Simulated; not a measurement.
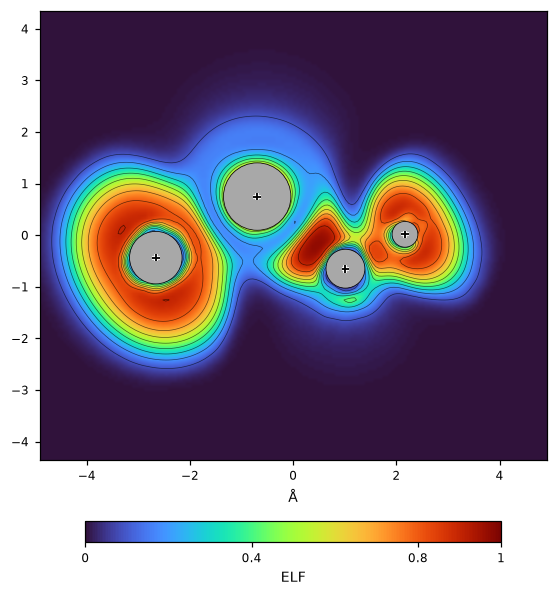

The electron localisation function on a plane through atoms (crosses mark nuclei in the plane; grey discs cover the cores).

The calculation used an electronic-structure code, RKS PBE0-D4/def2-TZVPP.

Candidates:
A. CCl3F3Sn (SMILES F[C](F)(F)[Sn]([Cl])([Cl])[Cl])
B. C5H14Si (SMILES CC(C)(C)C[SiH3])
C. C4H6F4 (SMILES CC(F)(CF)C(F)F)

Which candidate gave the map?

Candidate A: CCl3F3Sn on the plane of atoms F1, C2 and Sn5, which holds F, C, Sn and Cl. C–F (1.33 Å): the ELF peaks at about 0.85 between the atoms: a polar covalent bond. C–Sn (2.21 Å): the ELF peaks at about 1 in the valence shell of C, 0.7 Å from its nucleus, and drops to about 0.20 between the two atoms.

Cost: 3 timed runs behind this (PBE0-D4/def2-TZVPP single point) needed 2.2 to 7.5 s of wall time each, on one NVIDIA H100 GPU, with 2 threads of AMD EPYC 7R13. Shared hosts and GPUs; development build.
